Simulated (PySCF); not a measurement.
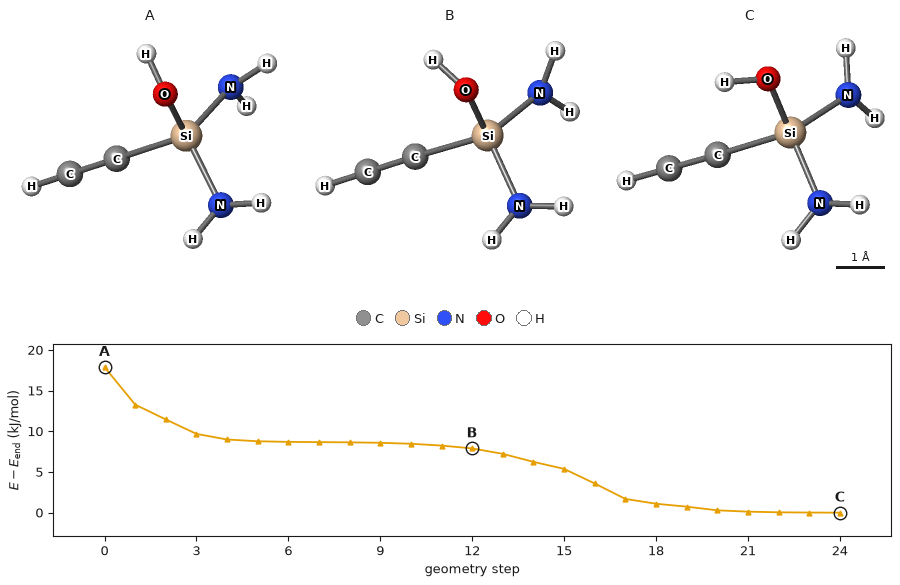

Frames of a relaxation of C₂H₆N₂OSi, marked on the history of the run. The picture is a ball-and-stick view, seen at a tilt.

The start comes from GFN2-xTB. Its atoms were then displaced at random by about 0.01 Å.

All numbers below come from PBE0-D3(BJ)/def2-SVP geometry optimisation, gas phase (PySCF 2.14.0, density-fitted response routines). 

Describe the path.

Answer. The largest move after the best rigid fit is that of an H atom, 0.78 Å. By element the largest moves are H 0.78 Å, N 0.42 Å, O 0.41 Å, C 0.18 Å, Si 0.12 Å. Some distances before and after: C–H 1.037 → 1.076 Å, O–Si 1.635 → 1.666 Å, H–N 1.037 → 1.011 Å, N–Si 1.726 → 1.706 Å. Bond angles that change, for instance: C–Si–N 105.0° → 118.0°, N–Si–N 116.8° → 107.7°, N–Si–O 110.4° → 119.3°. Among other motions, groups turn about O–Si by about 95°. The energy falls by 17.9 kJ/mol in 24 geometry steps. The run took 2.4 min on 1 thread of Arm Neoverse V1, with other jobs on the host. From step 0 to 12: an H atom moves most (0.56 Å), energy −10.0 kJ/mol. From step 12 to 24: an H atom moves most (0.61 Å), energy −7.90 kJ/mol.

```csv
step,"E − E(0), kJ/mol"
0,0.00
1,-4.62
2,-6.44
3,-8.22
4,-8.91
5,-9.13
6,-9.20
7,-9.23
8,-9.26
9,-9.31
10,-9.43
11,-9.66
12,-10.00
13,-10.67
14,-11.65
15,-12.52
16,-14.31
17,-16.21
18,-16.80
19,-17.16
20,-17.61
21,-17.78
22,-17.86
23,-17.89
24,-17.90
```
